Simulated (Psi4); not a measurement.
## Single-point calculation of SiSbH$_{4}$Cl

System: SiSbH$_{4}$Cl.
Method: MP2/def2-QZVPP, RHF, core potentials def2 (Psi4 1.11).

The geometry was optimised with PBE0/def2-TZVP.

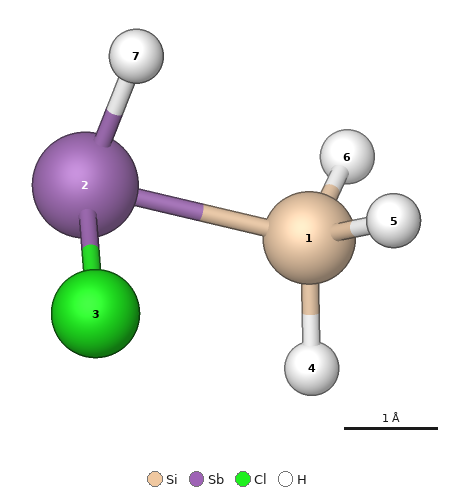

**Figure 1.** The structure (ball-and-stick view, seen at a tilt; atoms are numbered from 1 in the order of the input). Sticks mark near contacts. Bond lengths as drawn: Cl–Sb 2.37 Å, H–Sb 1.71 Å, H–Si 1.48 to 1.49 Å and Sb–Si 2.58 Å.

Input file (job.py):
```python
import psi4

psi4.set_memory(3300000000)
psi4.set_num_threads(2)
psi4.set_output_file('output.dat', False)

with open('clh4sbsi.xyz') as f:
    atoms = ''.join(f.readlines()[2:])
geom = psi4.geometry('0 1\n' + atoms + 'symmetry c1')

psi4.set_options({
    'basis': 'def2-QZVPP',
    'scf_type': 'df',
    'num_frozen_docc': 14,
})

e = psi4.energy("mp2", molecule=geom)
print(f'mp2 energy: {e:.10f} Eh')
```

File clh4sbsi.xyz:
```
7
ClH4SbSi
Si    -0.923404     0.433226    -0.103436
Sb     0.765998    -1.443728     0.445194
Cl     2.154983    -0.845239    -1.375874
H     -1.618427     0.068416    -1.363994
H     -0.220572     1.729916    -0.263480
H     -1.921768     0.526695     0.996589
H      1.558988    -0.411519     1.560198
```

Run as:
```bash
python job.py
```

What the program printed:
```
Psi4 1.11 release

   => Loading Basis Set <=

    Name: DEF2-QZVPP
    Role: ORBITAL
    Keyword: BASIS

    !!!  WARNING: ECP capability is in beta. Please check occupations closely.  !!!

         ---------------------------------------------------------
                                   SCF
                              RHF Reference
                        2 Threads,   3147 MiB Core
         ---------------------------------------------------------

  ==> Geometry <==

    Molecular point group: c1
    Full point group: C1

    Geometry (in Angstrom), charge = 0, multiplicity = 1:

       Center              X                  Y                   Z               Mass
    ------------   -----------------  -----------------  -----------------  -----------------
         SI          -1.668111704866     1.444826712373    -0.123425685852    27.976926534650
         SB           0.021290295134    -0.432127287627     0.425204314148   120.903812000000
         CL           1.410275295134     0.166361712373    -1.395863685852    34.968852682000
         H           -2.363134704866     1.080016712373    -1.383983685852     1.007825032230
         H           -0.965279704866     2.741516712373    -0.283469685852     1.007825032230
         H           -2.666475704866     1.538295712373     0.976599314148     1.007825032230
         H            0.814280295134     0.600081712373     1.540208314148     1.007825032230

  Running in c1 symmetry.

  Rotational constants: A =      0.12439  B =      0.07612  C =      0.04884 [cm^-1]
  Rotational constants: A =   3729.14454  B =   2282.07617  C =   1464.07577 [MHz]
  Nuclear repulsion =  234.549419271857460

  Charge       = 0
  Multiplicity = 1
  Electrons    = 58
  Nalpha       = 29
  Nbeta        = 29

  ==> Algorithm <==

  SCF Algorithm Type is DF.
  DIIS enabled.
  MOM disabled.
  Fractional occupation disabled.
  Guess Type is SAD.
  Energy threshold   = 1.00e-08
  Density threshold  = 1.00e-08
  Integral threshold = 1.00e-12

  ==> Primary Basis <==

  Basis Set: DEF2-QZVPP
    Blend: DEF2-QZVPP
    Number of shells: 106
    Number of basis functions: 342
    Number of Cartesian functions: 416
    Spherical Harmonics?: true
    Max angular momentum: 4

  Core potential: DEF2-QZVPP
    Number of shells: 4
    Number of ECP primitives: 18
    Number of ECP core electrons: 28
    Max angular momentum: 3

   => Loading Basis Set <=

    Name: (DEF2-QZVPP AUX)
    Role: JKFIT
    Keyword: DF_BASIS_SCF

  ==> Integral Setup <==

  DFHelper Memory: AOs need 0.470 GiB; user supplied 2.305 GiB.
  SCF_SUBTYPE=INCORE selected. In-core MEM_DF algorithm will be used.
  Using in-core AOs.

  ==> MemDFJK: Density-Fitted J/K Matrices <==

    J tasked:                   Yes
    K tasked:                   Yes
    wK tasked:                   No
    Memory [MiB]:              2360
    Algorithm:                 Core
    Schwarz Cutoff:           1E-12
    Mask sparsity (%):       8.1906
    Fitting Condition:        1E-10

   => Auxiliary Basis Set <=

  Basis Set: (DEF2-QZVPP AUX)
    Blend: DEF2-UNIVERSAL-JKFIT
    Number of shells: 146
    Number of basis functions: 546
    Number of Cartesian functions: 699
    Spherical Harmonics?: true
    Max angular momentum: 5

  Minimum eigenvalue in the overlap matrix is 1.6784477246E-04.
  Reciprocal condition number of the overlap matrix is 2.2474405246E-05.
    Using symmetric orthogonalization.

  ==> Pre-Iterations <==

  SCF Guess: Superposition of Atomic Densities via on-the-fly atomic UHF (no occupation information).

   -------------------------
    Irrep   Nso     Nmo
   -------------------------
     A        342     342
   -------------------------
    Total     342     342
   -------------------------

  ==> Iterations <==

                           Total Energy        Delta E     RMS |[F,P]|

   @DF-RHF iter SAD:  -988.16907717005540   -9.88169e+02   0.00000e+00
   @DF-RHF iter   1:  -989.89200142333539   -1.72292e+00   1.94072e-03 DIIS/ADIIS
   @DF-RHF iter   2:  -990.05841025052064   -1.66409e-01   1.08812e-03 DIIS/ADIIS
   @DF-RHF iter   3:  -990.09949044779387   -4.10802e-02   1.23719e-04 DIIS/ADIIS
   @DF-RHF iter   4:  -990.10130420700762   -1.81376e-03   4.89833e-05 DIIS
   @DF-RHF iter   5:  -990.10165727114600   -3.53064e-04   1.67928e-05 DIIS
   @DF-RHF iter   6:  -990.10169206287094   -3.47917e-05   4.63806e-06 DIIS
   @DF-RHF iter   7:  -990.10169543125585   -3.36838e-06   1.33438e-06 DIIS
   @DF-RHF iter   8:  -990.10169581203616   -3.80780e-07   4.78337e-07 DIIS
   @DF-RHF iter   9:  -990.10169586352913   -5.14930e-08   1.55804e-07 DIIS
   @DF-RHF iter  10:  -990.10169586964230   -6.11317e-09   7.38168e-08 DIIS
   @DF-RHF iter  11:  -990.10169587094424   -1.30194e-09   2.65767e-08 DIIS
   @DF-RHF iter  12:  -990.10169587116184   -2.17597e-10   9.14069e-09 DIIS
  Energy and wave function converged.

  ==> Post-Iterations <==

    Orbital Energies [Eh]
    ---------------------

    Doubly Occupied:

       1A   -104.814105     2A    -68.794134     3A    -10.539685
       4A     -8.006444     5A     -8.005249     6A     -8.005201
       7A     -6.550575     8A     -6.141408     9A     -4.622916
      10A     -4.618519    11A     -4.614976    12A     -4.247839
      13A     -4.247383    14A     -4.247226    15A     -1.655330
      16A     -1.651694    17A     -1.647652    18A     -1.644455
      19A     -1.641349    20A     -1.066152    21A     -0.768634
      22A     -0.686141    23A     -0.512384    24A     -0.504576
      25A     -0.487706    26A     -0.470565    27A     -0.460485
      28A     -0.410177    29A     -0.348899

    Virtual:

      30A      0.040458    31A      0.063343    32A      0.081779
      33A      0.114615    34A      0.127247    35A      0.135559
      36A      0.140875    37A      0.142514    38A      0.163471
      39A      0.186513    40A      0.190663    41A      0.198954
      42A      0.212833    43A      0.224418    44A      0.239586
      45A      0.261894    46A      0.292378    47A      0.299385
      48A      0.310146    49A      0.318583    50A      0.332332
      51A      0.336331    52A      0.358827    53A      0.364111
      54A      0.372412    55A      0.391913    56A      0.428573
      57A      0.431392    58A      0.456410    59A      0.458138
      60A      0.489662    61A      0.534677    62A      0.553481
      63A      0.556980    64A      0.587480    65A      0.598924
      66A      0.618298    67A      0.655280    68A      0.667503
      69A      0.676847    70A      0.690101    71A      0.705910
      72A      0.716924    73A      0.730324    74A      0.745210
      75A      0.747021    76A      0.770096    77A      0.790360
      78A      0.795894    79A      0.816980    80A      0.821947
      81A      0.832858    82A      0.836272    83A      0.861575
      84A      0.869679    85A      0.874844    86A      0.882507
      87A      0.896038    88A      0.904601    89A      0.926355
      90A      0.942707    91A      0.951255    92A      0.963343
      93A      1.002943    94A      1.013982    95A      1.051218
      96A      1.065812    97A      1.101050    98A      1.113802
      99A      1.126249   100A      1.138850   101A      1.158972
     102A      1.163075   103A      1.170767   104A      1.191949
     105A      1.241518   106A      1.314672   107A      1.325502
     108A      1.367759   109A      1.395677   110A      1.412106
     111A      1.422970   112A      1.445284   113A      1.464955
     114A      1.468064   115A      1.473853   116A      1.487961
     117A      1.498999   118A      1.505135   119A      1.512841
     120A      1.525352   121A      1.539568   122A      1.546376
     123A      1.558241   124A      1.564394   125A      1.585508
     126A      1.603156   127A      1.613721   128A      1.627432
     129A      1.653798   130A      1.674495   131A      1.693157
     132A      1.756442   133A      1.763410   134A      1.835771
     135A      1.843933   136A      1.884179   137A      1.911589
     138A      1.933056   139A      1.940383   140A      1.988100
     141A      2.000367   142A      2.008896   143A      2.062855
     144A      2.086684   145A      2.094605   146A      2.111065
     147A      2.168176   148A      2.187783   149A      2.195268
     150A      2.203026   151A      2.229542   152A      2.257432
     153A      2.259123   154A      2.276793   155A      2.285010
     156A      2.320441   157A      2.328972   158A      2.338832
     159A      2.369185   160A      2.394227   161A      2.419869
     162A      2.445963   163A      2.465616   164A      2.487488
     165A      2.493845   166A      2.504416   167A      2.524282
     168A      2.532135   169A      2.537281   170A      2.556450
     171A      2.592519   172A      2.612065   173A      2.647367
     174A      2.654101   175A      2.664518   176A      2.688277
     177A      2.720763   178A      2.762464   179A      2.780441
     180A      2.785013   181A      2.830061   182A      2.873737
     183A      2.882051   184A      2.897070   185A      2.905768
     186A      2.996470   187A      3.001778   188A      3.007790
     189A      3.024455   190A      3.053766   191A      3.059905
     192A      3.081712   193A      3.093871   194A      3.114556
     195A      3.152142   196A      3.226179   197A      3.268064
     198A      3.366474   199A      3.374860   200A      3.436125
     201A      3.460921   202A      3.476666   203A      3.492817
     204A      3.496117   205A      3.527550   206A      3.540629
     207A      3.572110   208A      3.605803   209A      3.630973
     210A      3.651060   211A      3.663912   212A      3.682792
     213A      3.692693   214A      3.702097   215A      3.776750
     216A      3.800378   217A      3.859370   218A      3.869936
     219A      3.942270   220A      3.979796   221A      3.982266
     222A      3.985825   223A      3.990139   224A      4.017575
     225A      4.020407   226A      4.054971   227A      4.071021
     228A      4.075183   229A      4.083368   230A      4.146566
     231A      4.167565   232A      4.342136   233A      4.357889
     234A      4.370480   235A      4.378293   236A      4.407250
     237A      4.447986   238A      4.522118   239A      4.641591
     240A      4.809217   241A      4.819380   242A      5.227981
     243A      5.429736   244A      5.776171   245A      5.776831
     246A      5.935621   247A      5.945903   248A      6.057589
     249A      6.090798   250A      6.095648   251A      6.108725
     252A      6.117283   253A      6.131835   254A      6.134782
     255A      6.172499   256A      6.178216   257A      6.227559
     258A      6.237153   259A      6.268522   260A      6.410683
     261A      6.424865   262A      6.448693   263A      6.455478
     264A      6.463456   265A      6.508244   266A      6.516965
     267A      6.579847   268A      6.612819   269A      6.621478
     270A      6.741722   271A      6.747807   272A      6.868765
     273A      6.874129   274A      6.998897   275A      7.086203
     276A      7.128844   277A      7.130918   278A      7.354700
     279A      7.371059   280A      7.426969   281A      8.054527
     282A      8.083667   283A      8.211235   284A      8.217841
     285A      8.221947   286A      8.300398   287A      8.316653
     288A      8.328462   289A      8.346811   290A      8.376826
     291A      8.437348   292A      8.441274   293A      8.457701
     294A      8.504087   295A      8.509367   296A      8.513081
     297A      8.606740   298A      8.772285   299A      8.783921
     300A      8.934720   301A      8.942038   302A      8.962193
     303A      8.989942   304A      9.033645   305A      9.091186
     306A      9.095989   307A      9.263875   308A      9.272451
     309A      9.276984   310A      9.333032   311A      9.705488
     312A      9.712918   313A      9.756937   314A     10.875830
     315A     10.916887   316A     10.946429   317A     10.962721
     318A     11.039934   319A     11.062644   320A     11.166854
     321A     11.338668   322A     11.353278   323A     11.427002
     324A     11.451160   325A     11.571721   326A     12.651794
     327A     13.205981   328A     13.240497   329A     15.209828
     330A     17.463766   331A     29.674302   332A     41.095281
     333A     41.108707   334A     41.126761   335A     43.307049
     336A     43.310022   337A     43.359184   338A     59.526160
     339A     76.633074   340A    100.101937   341A    320.081712
     342A    530.234049

    Final Occupation by Irrep:
              A
    DOCC [    29 ]
    NA   [    29 ]
    NB   [    29 ]

  @DF-RHF Final Energy:  -990.10169587116184

   => Energetics <=

    Nuclear Repulsion Energy =            234.5494192718574595
    One-Electron Energy =               -1926.4785208288774356
    Two-Electron Energy =                 701.8274056858581389
    Total Energy =                       -990.1016958711618372

Computation Completed

Properties will be evaluated at   0.000000,   0.000000,   0.000000 [a0]

Properties computed using the SCF density matrix

 Multipole Moments:

 ------------------------------------------------------------------------------------
     Multipole            Electronic (a.u.)      Nuclear  (a.u.)        Total (a.u.)
 ------------------------------------------------------------------------------------

 L = 1.  Multiply by 2.5417464519 to convert [e a0] to [Debye]
 Dipole X            :          6.9484424           -7.6908393           -0.7423969
 Dipole Y            :        -36.1263873           36.0497503           -0.0766369
 Dipole Z            :         28.7472465          -28.0219716            0.7252749
 Magnitude           :                                                    1.0406969

 ------------------------------------------------------------------------------------

	total time  =         19 seconds =       0.32 minutes

  //>>>>>>>>>>>>>>>>>>>>>>>>>>>>>>>>>>>//
  //               DFMP2               //
  //<<<<<<<<<<<<<<<<<<<<<<<<<<<<<<<<<<<//

   => Loading Basis Set <=

    Name: (DEF2-QZVPP AUX)
    Role: RIFIT
    Keyword: DF_BASIS_MP2

	 --------------------------------------------------------
	                          DF-MP2
	      2nd-Order Density-Fitted Moller-Plesset Theory
	              RMP2 Wavefunction,   2 Threads

	 --------------------------------------------------------

   => Auxiliary Basis Set <=

  Basis Set: (DEF2-QZVPP AUX)
    Blend: DEF2-QZVPP-RI
    Number of shells: 196
    Number of basis functions: 834
    Number of Cartesian functions: 1153
    Spherical Harmonics?: true
    Max angular momentum: 6

	 --------------------------------------------------------
	                 NBF =   342, NAUX =   834
	 --------------------------------------------------------
	   CLASS    FOCC     OCC    AOCC    AVIR     VIR    FVIR
	   PAIRS      14      29      15     313     313       0
	 --------------------------------------------------------

	-----------------------------------------------------------
	 ==================> DF-MP2 Energies <====================
	-----------------------------------------------------------
	 Reference Energy          =    -990.1016958711618372 [Eh]
	 Singles Energy            =      -0.0000000000000000 [Eh]
	 Same-Spin Energy          =      -0.2775720551117221 [Eh]
	 Opposite-Spin Energy      =      -0.6590170091090779 [Eh]
	 Correlation Energy        =      -0.9365890642208000 [Eh]
	 Total Energy              =    -991.0382849353826487 [Eh]
	-----------------------------------------------------------
	 ================> DF-SCS-MP2 Energies <==================
	-----------------------------------------------------------
	 SCS Same-Spin Scale       =       0.3333333333333333 [-]
	 SCS Opposite-Spin Scale   =       1.2000000000000000 [-]
	 SCS Same-Spin Energy      =      -0.0925240183705740 [Eh]
	 SCS Opposite-Spin Energy  =      -0.7908204109308935 [Eh]
	 SCS Correlation Energy    =      -0.8833444293014675 [Eh]
	 SCS Total Energy          =    -990.9850403004633108 [Eh]
	-----------------------------------------------------------

	total time  =          5 seconds =       0.08 minutes
```

Standard output:
```
mp2 energy: -991.0382849354 Eh
```

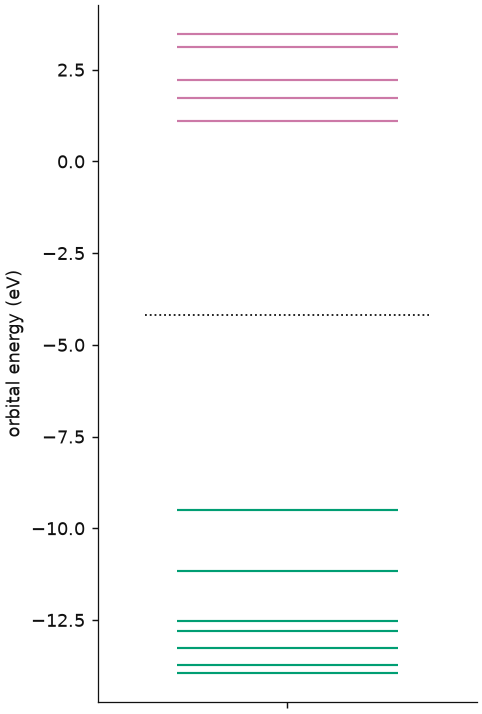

**Figure 2.** Orbital energies near the frontier (SCF reference); the dotted line parts filled from empty levels, and levels within 0.02 eV of each other stand side by side. Highest filled −9.49 eV, lowest empty 1.10 eV, 10.59 eV apart.

Summary:

| quantity | value |
| --- | --- |
| outcome | converged |
| total energy | −991.038285 hartree |
| SCF energy | −990.101696 hartree |
| MP2 energy | −991.038285 hartree |
| correlation energy | −0.936589 hartree |
| basis functions | 342 |
| HOMO of the SCF reference | −9.49 eV |
| LUMO of the SCF reference | 1.10 eV |
| hardware | 2 threads of Intel Xeon @ 2.50GHz (Skylake/Cascade Lake), 189 GiB of memory available, shared host |
| wall time | 28 s (CPU time 46 s) |
| peak memory | 1.1 GiB |
